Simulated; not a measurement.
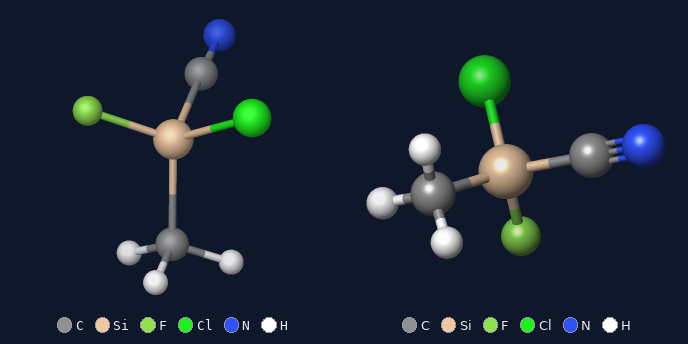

Figure made from data computed with an electronic-structure code.

Two views of one molecule.

Question: Which formula does it have?

Answer: C2H3ClFNSi, 9 atoms: 2 carbon, 3 hydrogen, 1 chlorine, 1 fluorine, 1 nitrogen and 1 silicon.

Question: Name functional groups in it.

Answer: Among them: nitrile.

Question: Give the symmetry (Schoenflies symbol).

Answer: C1.

Question: How many bonds of each kind are drawn?

Answer: 3 C–H, 2 C–Si, 1 F–Si, 1 Cl–Si, 1 C–N.

Question: Describe its rings.

Answer: It has no ring.

Run time: the PBE0-D4/def2-TZVP relaxation behind this (9 atoms in its input) took 25 s on one NVIDIA H100 GPU, with 2 threads of AMD EPYC 7R13. The host and GPU were shared, so the time is rough. The program was a development build.
